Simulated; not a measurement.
SiH5SF: several calculations on one system

## 1. Relaxation

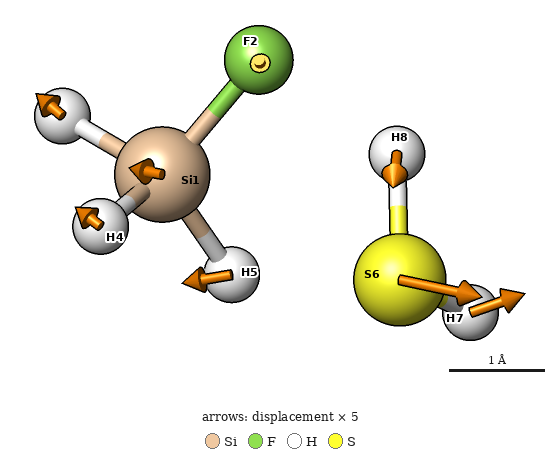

A relaxation of SiH5SF. The starting structure is drawn; orange arrows show the displacements, 5 times their true length. The two geometries are superimposed by the best rigid fit.

The picture is a ball-and-stick view, seen at a tilt.

The run was meant to prepare an end point of a later path (reaction) calculation, from a guessed geometry; whether the relaxed structure still is that end point isn't judged here.

All numbers below come from RKS PBE-D4/def2-SVP. Set-up: no spin polarisation; force threshold 0.03 eV/Å; at most 50 steps.

Q: Which element moves most?

A: Sulfur: up to 0.20 Å, against 0.13 Å for hydrogen.

Q: Describe the change and its energy.

A: The largest move after the best rigid fit is that of the S atom, 0.20 Å. By element the largest moves are S 0.20 Å, H 0.13 Å, Si 0.09 Å, F 0.05 Å. Some distances before and after: F–Si 1.623 → 1.651 Å, H–S 1.383 → 1.363 Å. The energy falls by 0.042 eV in 6 geometry steps. Largest force component: 1 eV/Å at the start, 0.013 eV/Å at the end.

## 2. Relaxation

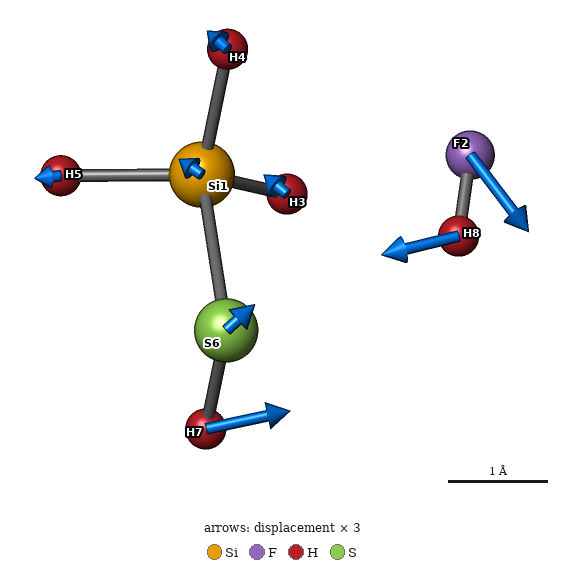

A relaxation of SiH5SF. The starting structure is drawn; blue arrows show the displacements, 3 times their true length. The two geometries are superimposed by the best rigid fit.

The picture is a ball-and-stick view, seen at a tilt.

The run was meant to prepare an end point of a later path (reaction) calculation, from a guessed geometry; whether the relaxed structure still is that end point isn't judged here.

All numbers below come from RKS PBE-D4/def2-SVP. Set-up: no spin polarisation; force threshold 0.03 eV/Å; at most 50 steps.

Q: What happened in the run?

A: F2 moves most after the best rigid fit: 0.34 Å. By element the largest moves are F 0.34 Å, H 0.30 Å, S 0.13 Å, Si 0.10 Å. Among the contacts that change: Si1–S6 2.169 → 2.193 Å, F2–H8 0.933 → 0.951 Å, Si1–H5 1.507 → 1.503 Å. The energy falls by 10.7 kJ/mol in 6 accepted moves (8 points after the start). The largest force component goes from 0.53 to 0.015 eV/Å. The line search rejected the trial steps at points 1, 7 of the run, counted from 0. The run took 30 s on 1 thread of Intel(R) Xeon(R) Platinum 8175M CPU @ 2.50GHz (Skylake/Cascade Lake) (shared host), peak memory 0.15 GiB.

Limits of the set-up: the start holds two separate molecules, 2.6 Å apart at their closest, whose relative position is a soft coordinate.

## 3. Path

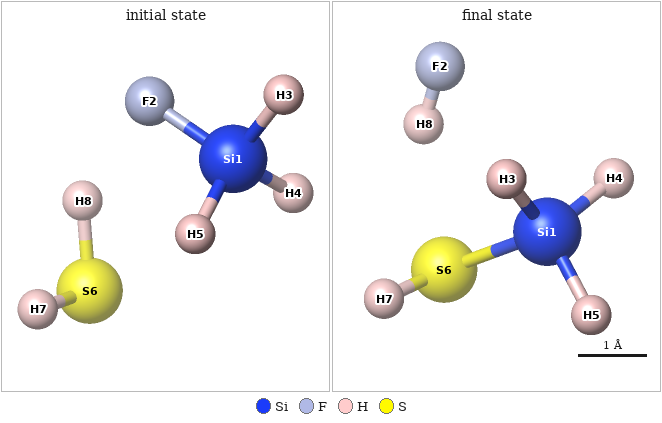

The two relaxed end points of a path for SiH₅SF, made up at the start of SiH₃F and H2S. Style: ball-and-stick. Shown from a free direction.

Theory: RKS PBE-D4/def2-SVP.

Settings: 5 movable images; climbing image; force threshold 0.05 eV/Å; iteration limit 60.

Start:
```xyz
8

Si    0.3349    0.0531   -0.1443
F     0.1562   -0.1777    1.4811
H     1.8078   -0.0265   -0.4282
H    -0.1896    1.4062   -0.5139
H    -0.3832   -1.0406   -0.8759
S    -3.1263    0.1234    0.9927
H    -3.1590   -1.2231    0.7961
H    -2.0287    0.0125    1.7928
```

End:
```xyz
8

Si   -0.4255   -0.0611   -0.4958
F    -0.2461    0.5963    2.5181
H     0.5681   -0.9141    0.2296
H    -0.0791    1.3928   -0.4513
H    -0.5421   -0.5202   -1.9219
S    -2.3892   -0.1798    0.4734
H    -2.3814   -1.5381    0.5891
H    -1.0924    0.3515    2.1593
```

> What barrier does the band find between them, and by what path?

Forward barrier 1.36 eV, backward barrier 0.85 eV, with image 3 at the top; the reaction energy is +0.51 eV. Breaking: S6–H8 (1.36 → 1.65 at the top → 2.19 Å), Si1–F2 (1.65 → 1.99 at the top → 3.09 Å). Forming: F2–H8 (2.22 → 1.14 at the top → 0.95 Å), Si1–S6 (3.64 → 2.47 at the top → 2.19 Å). The band converged in 13 iterations, with a climbing image at the top.

Energies of the converged images:

```json
{"image": "0", "path (Å)": "0.00", "E (eV)": "0.000"}
{"image": "1", "path (Å)": "0.65", "E (eV)": "0.066"}
{"image": "2", "path (Å)": "1.31", "E (eV)": "0.606"}
{"image": "3", "path (Å)": "1.97", "E (eV)": "1.357"}
{"image": "4", "path (Å)": "2.54", "E (eV)": "0.960"}
{"image": "5", "path (Å)": "3.12", "E (eV)": "0.577"}
{"image": "6", "path (Å)": "3.70", "E (eV)": "0.506"}
```

The geometry at the top of the path:

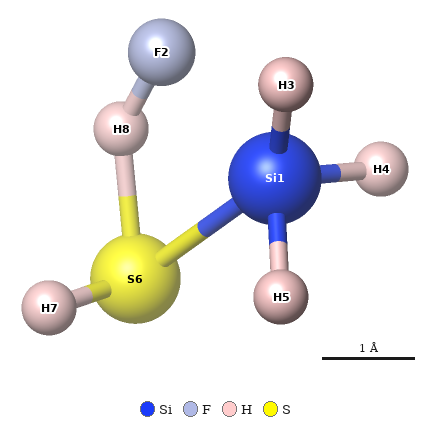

Limits of the set-up: the start holds two separate molecules, 2.2 Å apart at their closest, whose relative position is a soft coordinate.
